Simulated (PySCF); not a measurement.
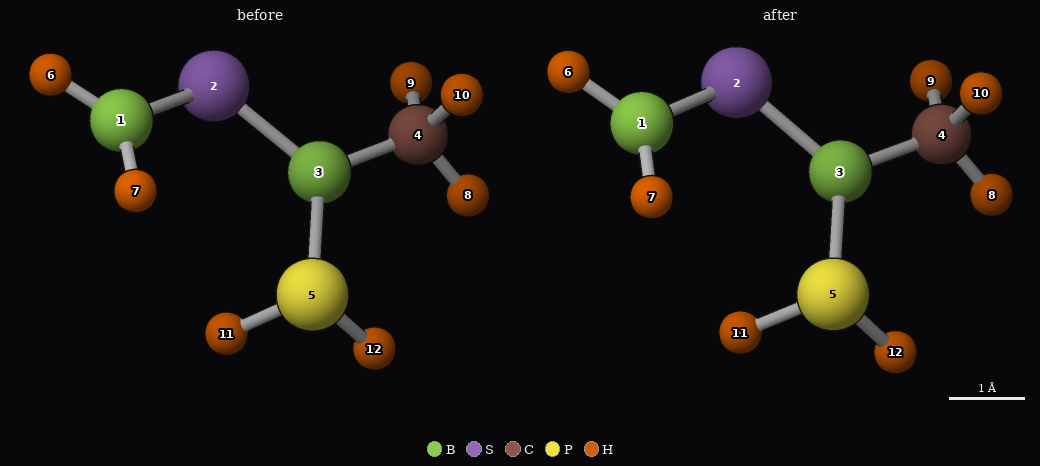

The structure of CH7B2PS before (left) and after (right) a relaxation, at one scale.

A ball-and-stick model, seen at a tilt.

The start comes from GFN2-xTB. Its atoms were then displaced at random by about 0.01 Å.

Theory: PySCF 2.14.0, density-fitted response routines, PBE0-D3(BJ)/def2-SVP geometry optimisation, gas phase. 

Describe what moved and what it gained.

Answer. After 5 geometry steps the energy has fallen by 20.9 kJ/mol. H11 moves most after the best rigid fit: 0.12 Å. By element the largest moves are H 0.12 Å, S 0.07 Å, C 0.05 Å, B 0.04 Å, P 0.03 Å. Some distances before and after: B1–H6 1.133 → 1.204 Å, P5–H11 1.368 → 1.420 Å, B3–C4 1.529 → 1.567 Å, C4–H9 1.067 → 1.101 Å. Among the angles between lasting bonds that change: B3–C4–H10 110.3° → 106.9°, S2–B1–H7 119.1° → 122.0°, S2–B1–H6 118.6° → 116.1°.

Run time: the PBE0-D3(BJ)/def2-SVP geometry optimisation behind this (12 atoms in its input) needed 31 s of wall time on one thread of Arm Neoverse V1, with a peak memory of 0.47 GiB. The host was shared, so the time is rough.
